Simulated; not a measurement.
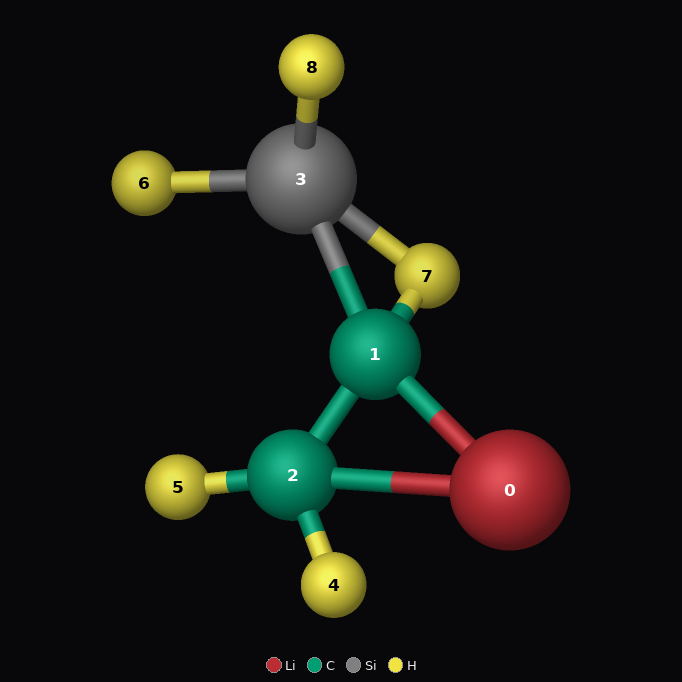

Starting geometry of the run. Atoms are numbered from 0, in the order of the input.

Input:

```yaml
crystal:
  periodic: [false, false, false]
  atoms:
    - {symbol: Li, position_ang: [-0.208870, 1.688100, -1.818278]}
    - {symbol: C, position_ang: [-0.209878, 0.392254, -0.468677]}
    - {symbol: C, position_ang: [1.081445, 0.738557, -0.465063]}
    - {symbol: Si, position_ang: [-0.850060, -0.883391, 0.680898]}
    - {symbol: H, position_ang: [1.515230, 1.517191, -1.153857]}
    - {symbol: H, position_ang: [1.887090, 0.350600, 0.167639]}
    - {symbol: H, position_ang: [0.176361, -1.484074, 1.595860]}
    - {symbol: H, position_ang: [-0.897874, -0.385284, -0.682441]}
    - {symbol: H, position_ang: [-1.924727, -0.311606, 1.544144]}
basis:
  gaussian: {orbitals: def2-SVP}
hamiltonian: {xc: pbe, dispersion: d4}
relax: {f_tol: 0.03, max_steps: 250}
```

Command:

```sh
dft run in.yaml --threads 2 --pin off --events-out ev --progress --plain --max-ram 4352MiB
```

Result (its end):

```
938 factors; their error is unknown
mean field -10224.82028937 eV, -375.7552150024 hartree, gradient 2.4e-5 eV, S^2 0.000000; 1 other end points of the search recorded, 0 dependent functions left out
the calculation of the forces begins
reference -10224.82035330 eV, -375.7552173516 hartree; 17, 17 occupied and 63, 63 virtual orbitals, 938 factors
Total energy: -10224.97908752 eV, -375.7610507267 hartree
Atom 0 at    -0.432780     1.290789     0.760645 Å, force     0.000200    -0.001226     0.001344 eV/Å
Atom 1 at    -0.052818    -0.190444    -0.709956 Å, force    -0.000201     0.002797     0.000289 eV/Å
Atom 2 at     1.082760     0.553052    -0.856630 Å, force     0.012656     0.002446     0.008038 eV/Å
Atom 3 at    -0.746931    -1.096157     0.874926 Å, force    -0.000714    -0.002045    -0.002759 eV/Å
Atom 4 at     1.449542     0.919799    -1.832334 Å, force    -0.005208    -0.001703    -0.001691 eV/Å
Atom 5 at     1.757683     0.746295     0.005613 Å, force    -0.005150    -0.001034    -0.004321 eV/Å
Atom 6 at     0.090179    -0.146458     1.842661 Å, force     0.002346     0.002083     0.002248 eV/Å
Atom 7 at    -0.625751    -0.378088    -1.641952 Å, force    -0.002270    -0.002221    -0.001257 eV/Å
Atom 8 at    -1.953168    -0.076442     0.957250 Å, force    -0.001658     0.000903    -0.001891 eV/Å
Dipole moment:     0.117170     1.107628    -0.113223 e Å
```

Time and hardware: the run behind this (9 atoms in its input) took 37 s of wall time on 2 threads of Arm Neoverse V2. The host was shared, and the program was a development build.
